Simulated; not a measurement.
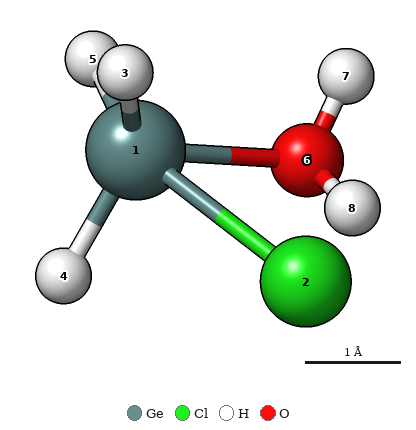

**Figure 1.** The input geometry (ball-and-stick view, seen at a tilt; atoms are numbered from 1 in the order of the input). Sticks mark near contacts. Bond lengths as drawn: Cl–Ge 2.66 Å, Ge–H 1.54 to 1.57 Å, Ge–O 2.06 Å and H–O 0.98 to 1.04 Å.

Molecular dynamics, with input and output: GeH5ClO (part 1 of 3)

- system: GeH5ClO
- method: RKS PBE-D4/def2-mTZVP

It belongs to a series of runs on one base structure; here: dynamics from the highest image of the converged band. Figures and captions count atoms from 1; the log counts them from 0 in places.

**The input**
```yaml
crystal:
  periodic: [false, false, false]
  atoms:
    - { symbol: Ge, position_ang: [-0.19902, 0.068146, -0.210911] }
    - { symbol: Cl, position_ang: [-0.062325, 0.792272, 2.347537] }
    - { symbol: H, position_ang: [1.073614, -0.725957, 0.141238] }
    - { symbol: H, position_ang: [-0.118181, 1.565239, -0.540512] }
    - { symbol: H, position_ang: [-0.847565, -0.666395, -1.435444] }
    - { symbol: O, position_ang: [-1.968677, -0.335102, 0.770207] }
    - { symbol: H, position_ang: [-2.151889, -1.297244, 0.808308] }
    - { symbol: H, position_ang: [-1.603858, -0.030659, 1.69768] }
basis:
  gaussian: { orbitals: def2-mTZVP }
hamiltonian:
  xc: pbe
  dispersion: d4
md:
  timestep: 0.5
  n_steps: 200
  ensemble: nve
  temperature: 100.0
  initial_velocities: maxwell_boltzmann
  seed: 4012
```

Hardware: 2 threads of Intel Xeon @ 2.50GHz (Skylake/Cascade Lake), 189 GiB of memory available, shared host.

Run as:
```bash
dft run input.yaml --threads 2 --pin off --max-ram 3072MiB --backend cpu --events-out ev --progress --plain --runs-dir out
```

**The program's output**
```
Engine: dft, x86_64-unknown-linux-gnu
Functional definition: PBE
  parameter kappa = 0.804
  parameter beta = 0.06672455060314922
  exchange = pbe_x(kappa = kappa, mu = beta*pi^2/3)
  correlation = pbe_c(beta = beta)
944 factors; their error is unknown
mean field evaluation 1: about -71148.9870 eV, gradient 5.9e1 eV
mean field evaluation 2: about -71127.5042 eV, gradient 1.2e2 eV
mean field evaluation 4: about -71154.0610 eV, gradient 8.6e0 eV
mean field evaluation 8: about -71154.2064 eV, gradient 1.5e-1 eV
mean field evaluation 16: about -71154.2064 eV, gradient 3.6e-5 eV
mean field -71154.20643679 eV, -2614.8688564986 hartree, gradient 3.6e-5 eV, S^2 0.000000; 0 other end points of the search recorded, 0 dependent functions left out
the calculation of the forces begins
reference -71154.20647393 eV, -2614.8688578635 hartree; 31, 31 occupied and 66, 66 virtual orbitals, 944 factors
md step     0: t =     0.00 fs  T =   100.0 K  F+E_penalty+E_count = -71154.34723028 eV  E_kin = 0.077556 eV  conserved = -71154.26967428 eV  (26 SCF iters)
these checks for a lower state are left out or cut short: starts, cluster_reference, orbital_swaps, neighbouring_geometries, increment
944 factors; their error is unknown
mean field -71154.20512101 eV, -2614.8688081448 hartree, gradient 1.1e-5 eV, S^2 0.000000; 0 other end points of the search recorded, 0 dependent functions left out
the calculation of the forces begins
reference -71154.20515816 eV, -2614.8688095099 hartree; 31, 31 occupied and 66, 66 virtual orbitals, 944 factors
md step     1: t =     0.50 fs  T =    98.3 K  F+E_penalty+E_count = -71154.34591196 eV  E_kin = 0.076258 eV  conserved = -71154.26965392 eV  (30 SCF iters)
[... from here on the SCF iterations and repeated set-up lines of each step are left out, up to the last step ...]
md step     2: t =     1.00 fs  T =    93.8 K  F+E_penalty+E_count = -71154.34230870 eV  E_kin = 0.072717 eV  conserved = -71154.26959188 eV  (29 SCF iters)
md step     3: t =     1.50 fs  T =    87.5 K  F+E_penalty+E_count = -71154.33739817 eV  E_kin = 0.067887 eV  conserved = -71154.26951166 eV  (29 SCF iters)
md step     4: t =     2.00 fs  T =    81.2 K  F+E_penalty+E_count = -71154.33243250 eV  E_kin = 0.062986 eV  conserved = -71154.26944607 eV  (29 SCF iters)
md step     5: t =     2.50 fs  T =    76.1 K  F+E_penalty+E_count = -71154.32843390 eV  E_kin = 0.059014 eV  conserved = -71154.26942031 eV  (30 SCF iters)
md step     6: t =     3.00 fs  T =    72.7 K  F+E_penalty+E_count = -71154.32580970 eV  E_kin = 0.056371 eV  conserved = -71154.26943821 eV  (30 SCF iters)
md step     7: t =     3.50 fs  T =    70.7 K  F+E_penalty+E_count = -71154.32429204 eV  E_kin = 0.054810 eV  conserved = -71154.26948181 eV  (30 SCF iters)
md step     8: t =     4.00 fs  T =    69.2 K  F+E_penalty+E_count = -71154.32320934 eV  E_kin = 0.053686 eV  conserved = -71154.26952369 eV  (29 SCF iters)
md step     9: t =     4.50 fs  T =    67.5 K  F+E_penalty+E_count = -71154.32190374 eV  E_kin = 0.052361 eV  conserved = -71154.26954319 eV  (29 SCF iters)
md step    10: t =     5.00 fs  T =    65.1 K  F+E_penalty+E_count = -71154.32005487 eV  E_kin = 0.050520 eV  conserved = -71154.26953495 eV  (29 SCF iters)
md step    11: t =     5.50 fs  T =    62.2 K  F+E_penalty+E_count = -71154.31777302 eV  E_kin = 0.048266 eV  conserved = -71154.26950748 eV  (29 SCF iters)
md step    12: t =     6.00 fs  T =    59.3 K  F+E_penalty+E_count = -71154.31547208 eV  E_kin = 0.045996 eV  conserved = -71154.26947647 eV  (30 SCF iters)
md step    13: t =     6.50 fs  T =    57.0 K  F+E_penalty+E_count = -71154.31362618 eV  E_kin = 0.044169 eV  conserved = -71154.26945705 eV  (29 SCF iters)
md step    14: t =     7.00 fs  T =    55.5 K  F+E_penalty+E_count = -71154.31253167 eV  E_kin = 0.043073 eV  conserved = -71154.26945820 eV  (29 SCF iters)
md step    15: t =     7.50 fs  T =    55.0 K  F+E_penalty+E_count = -71154.31216472 eV  E_kin = 0.042685 eV  conserved = -71154.26948001 eV  (29 SCF iters)
md step    16: t =     8.00 fs  T =    55.0 K  F+E_penalty+E_count = -71154.31218040 eV  E_kin = 0.042667 eV  conserved = -71154.26951363 eV  (30 SCF iters)
md step    17: t =     8.50 fs  T =    54.8 K  F+E_penalty+E_count = -71154.31205512 eV  E_kin = 0.042512 eV  conserved = -71154.26954351 eV  (27 SCF iters)
md step    18: t =     9.00 fs  T =    53.9 K  F+E_penalty+E_count = -71154.31133244 eV  E_kin = 0.041780 eV  conserved = -71154.26955281 eV  (31 SCF iters)
md step    19: t =     9.50 fs  T =    52.0 K  F+E_penalty+E_count = -71154.30988442 eV  E_kin = 0.040353 eV  conserved = -71154.26953119 eV  (31 SCF iters)
md step    20: t =    10.00 fs  T =    49.7 K  F+E_penalty+E_count = -71154.30806601 eV  E_kin = 0.038584 eV  conserved = -71154.26948217 eV  (31 SCF iters)
md step    21: t =    10.50 fs  T =    48.0 K  F+E_penalty+E_count = -71154.30665052 eV  E_kin = 0.037225 eV  conserved = -71154.26942539 eV  (29 SCF iters)
md step    22: t =    11.00 fs  T =    47.9 K  F+E_penalty+E_count = -71154.30652106 eV  E_kin = 0.037132 eV  conserved = -71154.26938905 eV  (29 SCF iters)
md step    23: t =    11.50 fs  T =    50.1 K  F+E_penalty+E_count = -71154.30823764 eV  E_kin = 0.038843 eV  conserved = -71154.26939471 eV  (30 SCF iters)
md step    24: t =    12.00 fs  T =    54.5 K  F+E_penalty+E_count = -71154.31171059 eV  E_kin = 0.042267 eV  conserved = -71154.26944374 eV  (29 SCF iters)
md step    25: t =    12.50 fs  T =    60.2 K  F+E_penalty+E_count = -71154.31618097 eV  E_kin = 0.046665 eV  conserved = -71154.26951568 eV  (29 SCF iters)
md step    26: t =    13.00 fs  T =    65.7 K  F+E_penalty+E_count = -71154.32053305 eV  E_kin = 0.050953 eV  conserved = -71154.26957974 eV  (30 SCF iters)
md step    27: t =    13.50 fs  T =    69.8 K  F+E_penalty+E_count = -71154.32376640 eV  E_kin = 0.054155 eV  conserved = -71154.26961115 eV  (29 SCF iters)
md step    28: t =    14.00 fs  T =    71.9 K  F+E_penalty+E_count = -71154.32538172 eV  E_kin = 0.055780 eV  conserved = -71154.26960173 eV  (29 SCF iters)
md step    29: t =    14.50 fs  T =    72.1 K  F+E_penalty+E_count = -71154.32551404 eV  E_kin = 0.055953 eV  conserved = -71154.26956066 eV  (29 SCF iters)
md step    30: t =    15.00 fs  T =    71.3 K  F+E_penalty+E_count = -71154.32479476 eV  E_kin = 0.055287 eV  conserved = -71154.26950818 eV  (30 SCF iters)
md step    31: t =    15.50 fs  T =    70.4 K  F+E_penalty+E_count = -71154.32403706 eV  E_kin = 0.054570 eV  conserved = -71154.26946677 eV  (30 SCF iters)
md step    32: t =    16.00 fs  T =    70.2 K  F+E_penalty+E_count = -71154.32388340 eV  E_kin = 0.054430 eV  conserved = -71154.26945306 eV  (30 SCF iters)
md step    33: t =    16.50 fs  T =    71.0 K  F+E_penalty+E_count = -71154.32454344 eV  E_kin = 0.055071 eV  conserved = -71154.26947260 eV  (30 SCF iters)
md step    34: t =    17.00 fs  T =    72.5 K  F+E_penalty+E_count = -71154.32571011 eV  E_kin = 0.056193 eV  conserved = -71154.26951737 eV  (30 SCF iters)
md step    35: t =    17.50 fs  T =    73.6 K  F+E_penalty+E_count = -71154.32668785 eV  E_kin = 0.057120 eV  conserved = -71154.26956813 eV  (30 SCF iters)
md step    36: t =    18.00 fs  T =    73.6 K  F+E_penalty+E_count = -71154.32669572 eV  E_kin = 0.057095 eV  conserved = -71154.26960105 eV  (27 SCF iters)
md step    37: t =    18.50 fs  T =    71.7 K  F+E_penalty+E_count = -71154.32523731 eV  E_kin = 0.055639 eV  conserved = -71154.26959798 eV  (31 SCF iters)
md step    38: t =    19.00 fs  T =    68.1 K  F+E_penalty+E_count = -71154.32237755 eV  E_kin = 0.052821 eV  conserved = -71154.26955619 eV  (30 SCF iters)
md step    39: t =    19.50 fs  T =    63.5 K  F+E_penalty+E_count = -71154.31877689 eV  E_kin = 0.049284 eV  conserved = -71154.26949247 eV  (31 SCF iters)
md step    40: t =    20.00 fs  T =    59.3 K  F+E_penalty+E_count = -71154.31542735 eV  E_kin = 0.045991 eV  conserved = -71154.26943655 eV  (30 SCF iters)
md step    41: t =    20.50 fs  T =    56.5 K  F+E_penalty+E_count = -71154.31319619 eV  E_kin = 0.043781 eV  conserved = -71154.26941525 eV  (23 SCF iters)
md step    42: t =    21.00 fs  T =    55.4 K  F+E_penalty+E_count = -71154.31241635 eV  E_kin = 0.042979 eV  conserved = -71154.26943707 eV  (23 SCF iters)
md step    43: t =    21.50 fs  T =    55.8 K  F+E_penalty+E_count = -71154.31275547 eV  E_kin = 0.043268 eV  conserved = -71154.26948790 eV  (24 SCF iters)
md step    44: t =    22.00 fs  T =    56.6 K  F+E_penalty+E_count = -71154.31342843 eV  E_kin = 0.043888 eV  conserved = -71154.26954072 eV  (31 SCF iters)
md step    45: t =    22.50 fs  T =    56.8 K  F+E_penalty+E_count = -71154.31360897 eV  E_kin = 0.044037 eV  conserved = -71154.26957164 eV  (31 SCF iters)
md step    46: t =    23.00 fs  T =    55.7 K  F+E_penalty+E_count = -71154.31280112 eV  E_kin = 0.043230 eV  conserved = -71154.26957088 eV  (31 SCF iters)
md step    47: t =    23.50 fs  T =    53.5 K  F+E_penalty+E_count = -71154.31099930 eV  E_kin = 0.041455 eV  conserved = -71154.26954407 eV  (31 SCF iters)
md step    48: t =    24.00 fs  T =    50.4 K  F+E_penalty+E_count = -71154.30861128 eV  E_kin = 0.039105 eV  conserved = -71154.26950583 eV  (30 SCF iters)
md step    49: t =    24.50 fs  T =    47.4 K  F+E_penalty+E_count = -71154.30623341 eV  E_kin = 0.036761 eV  conserved = -71154.26947211 eV  (30 SCF iters)
md step    50: t =    25.00 fs  T =    45.1 K  F+E_penalty+E_count = -71154.30439914 eV  E_kin = 0.034945 eV  conserved = -71154.26945423 eV  (31 SCF iters)
md step    51: t =    25.50 fs  T =    43.8 K  F+E_penalty+E_count = -71154.30339667 eV  E_kin = 0.033941 eV  conserved = -71154.26945611 eV  (32 SCF iters)
md step    52: t =    26.00 fs  T =    43.5 K  F+E_penalty+E_count = -71154.30320480 eV  E_kin = 0.033731 eV  conserved = -71154.26947375 eV  (32 SCF iters)
md step    53: t =    26.50 fs  T =    43.9 K  F+E_penalty+E_count = -71154.30355666 eV  E_kin = 0.034060 eV  conserved = -71154.26949658 eV  (31 SCF iters)
md step    54: t =    27.00 fs  T =    44.6 K  F+E_penalty+E_count = -71154.30410806 eV  E_kin = 0.034597 eV  conserved = -71154.26951085 eV  (32 SCF iters)
md step    55: t =    27.50 fs  T =    45.3 K  F+E_penalty+E_count = -71154.30465272 eV  E_kin = 0.035147 eV  conserved = -71154.26950562 eV  (27 SCF iters)
md step    56: t =    28.00 fs  T =    46.2 K  F+E_penalty+E_count = -71154.30528851 eV  E_kin = 0.035809 eV  conserved = -71154.26947980 eV  (31 SCF iters)
md step    57: t =    28.50 fs  T =    47.7 K  F+E_penalty+E_count = -71154.30642508 eV  E_kin = 0.036979 eV  conserved = -71154.26944647 eV  (31 SCF iters)
md step    58: t =    29.00 fs  T =    50.5 K  F+E_penalty+E_count = -71154.30857464 eV  E_kin = 0.039146 eV  conserved = -71154.26942885 eV  (30 SCF iters)
md step    59: t =    29.50 fs  T =    54.9 K  F+E_penalty+E_count = -71154.31199614 eV  E_kin = 0.042549 eV  conserved = -71154.26944683 eV  (31 SCF iters)
md step    60: t =    30.00 fs  T =    60.5 K  F+E_penalty+E_count = -71154.31639679 eV  E_kin = 0.046894 eV  conserved = -71154.26950238 eV  (31 SCF iters)
md step    61: t =    30.50 fs  T =    66.2 K  F+E_penalty+E_count = -71154.32090758 eV  E_kin = 0.051332 eV  conserved = -71154.26957536 eV  (30 SCF iters)
md step    62: t =    31.00 fs  T =    70.6 K  F+E_penalty+E_count = -71154.32439164 eV  E_kin = 0.054757 eV  conserved = -71154.26963434 eV  (30 SCF iters)
md step    63: t =    31.50 fs  T =    72.6 K  F+E_penalty+E_count = -71154.32592611 eV  E_kin = 0.056272 eV  conserved = -71154.26965398 eV  (30 SCF iters)
md step    64: t =    32.00 fs  T =    71.6 K  F+E_penalty+E_count = -71154.32519502 eV  E_kin = 0.055568 eV  conserved = -71154.26962719 eV  (30 SCF iters)
md step    65: t =    32.50 fs  T =    68.4 K  F+E_penalty+E_count = -71154.32260592 eV  E_kin = 0.053040 eV  conserved = -71154.26956598 eV  (30 SCF iters)
md step    66: t =    33.00 fs  T =    64.0 K  F+E_penalty+E_count = -71154.31911058 eV  E_kin = 0.049617 eV  conserved = -71154.26949366 eV  (30 SCF iters)
md step    67: t =    33.50 fs  T =    59.8 K  F+E_penalty+E_count = -71154.31584344 eV  E_kin = 0.046409 eV  conserved = -71154.26943468 eV  (31 SCF iters)
md step    68: t =    34.00 fs  T =    57.2 K  F+E_penalty+E_count = -71154.31373329 eV  E_kin = 0.044326 eV  conserved = -71154.26940717 eV  (30 SCF iters)
md step    69: t =    34.50 fs  T =    56.5 K  F+E_penalty+E_count = -71154.31321421 eV  E_kin = 0.043796 eV  conserved = -71154.26941822 eV  (31 SCF iters)
md step    70: t =    35.00 fs  T =    57.6 K  F+E_penalty+E_count = -71154.31411234 eV  E_kin = 0.044650 eV  conserved = -71154.26946244 eV  (30 SCF iters)
md step    71: t =    35.50 fs  T =    59.6 K  F+E_penalty+E_count = -71154.31573342 eV  E_kin = 0.046210 eV  conserved = -71154.26952319 eV  (31 SCF iters)
md step    72: t =    36.00 fs  T =    61.3 K  F+E_penalty+E_count = -71154.31712962 eV  E_kin = 0.047553 eV  conserved = -71154.26957687 eV  (31 SCF iters)
md step    73: t =    36.50 fs  T =    61.7 K  F+E_penalty+E_count = -71154.31747094 eV  E_kin = 0.047870 eV  conserved = -71154.26960125 eV  (28 SCF iters)
md step    74: t =    37.00 fs  T =    60.3 K  F+E_penalty+E_count = -71154.31639000 eV  E_kin = 0.046805 eV  conserved = -71154.26958535 eV  (31 SCF iters)
md step    75: t =    37.50 fs  T =    57.5 K  F+E_penalty+E_count = -71154.31414357 eV  E_kin = 0.044606 eV  conserved = -71154.26953719 eV  (31 SCF iters)
md step    76: t =    38.00 fs  T =    54.2 K  F+E_penalty+E_count = -71154.31148169 eV  E_kin = 0.042000 eV  conserved = -71154.26948191 eV  (31 SCF iters)
md step    77: t =    38.50 fs  T =    51.3 K  F+E_penalty+E_count = -71154.30925860 eV  E_kin = 0.039810 eV  conserved = -71154.26944871 eV  (31 SCF iters)
md step    78: t =    39.00 fs  T =    49.7 K  F+E_penalty+E_count = -71154.30798795 eV  E_kin = 0.038535 eV  conserved = -71154.26945306 eV  (31 SCF iters)
md step    79: t =    39.50 fs  T =    49.2 K  F+E_penalty+E_count = -71154.30760702 eV  E_kin = 0.038120 eV  conserved = -71154.26948745 eV  (31 SCF iters)
md step    80: t =    40.00 fs  T =    49.1 K  F+E_penalty+E_count = -71154.30758891 eV  E_kin = 0.038062 eV  conserved = -71154.26952740 eV  (31 SCF iters)
md step    81: t =    40.50 fs  T =    48.7 K  F+E_penalty+E_count = -71154.30731214 eV  E_kin = 0.037764 eV  conserved = -71154.26954801 eV  (32 SCF iters)
md step    82: t =    41.00 fs  T =    47.6 K  F+E_penalty+E_count = -71154.30644391 eV  E_kin = 0.036906 eV  conserved = -71154.26953779 eV  (31 SCF iters)
md step    83: t =    41.50 fs  T =    45.9 K  F+E_penalty+E_count = -71154.30512516 eV  E_kin = 0.035623 eV  conserved = -71154.26950217 eV  (31 SCF iters)
md step    84: t =    42.00 fs  T =    44.4 K  F+E_penalty+E_count = -71154.30389589 eV  E_kin = 0.034438 eV  conserved = -71154.26945768 eV  (31 SCF iters)
md step    85: t =    42.50 fs  T =    43.9 K  F+E_penalty+E_count = -71154.30344142 eV  E_kin = 0.034018 eV  conserved = -71154.26942331 eV  (25 SCF iters)
md step    86: t =    43.00 fs  T =    45.0 K  F+E_penalty+E_count = -71154.30429485 eV  E_kin = 0.034882 eV  conserved = -71154.26941311 eV  (25 SCF iters)
md step    87: t =    43.50 fs  T =    47.9 K  F+E_penalty+E_count = -71154.30661321 eV  E_kin = 0.037181 eV  conserved = -71154.26943209 eV  (30 SCF iters)
md step    88: t =    44.00 fs  T =    52.4 K  F+E_penalty+E_count = -71154.31009724 eV  E_kin = 0.040622 eV  conserved = -71154.26947487 eV  (31 SCF iters)
md step    89: t =    44.50 fs  T =    57.4 K  F+E_penalty+E_count = -71154.31407818 eV  E_kin = 0.044551 eV  conserved = -71154.26952673 eV  (30 SCF iters)
md step    90: t =    45.00 fs  T =    62.1 K  F+E_penalty+E_count = -71154.31775268 eV  E_kin = 0.048185 eV  conserved = -71154.26956747 eV  (30 SCF iters)
md step    91: t =    45.50 fs  T =    65.7 K  F+E_penalty+E_count = -71154.32049966 eV  E_kin = 0.050921 eV  conserved = -71154.26957888 eV  (30 SCF iters)
```

Cost: the PBE-D4/def2-mTZVP dynamics run behind this (8 atoms in its input) took 13 min of wall time on 2 threads of Intel Xeon at 2.5 GHz (Skylake/Cascade Lake). The machine was shared, and the program was a development build.
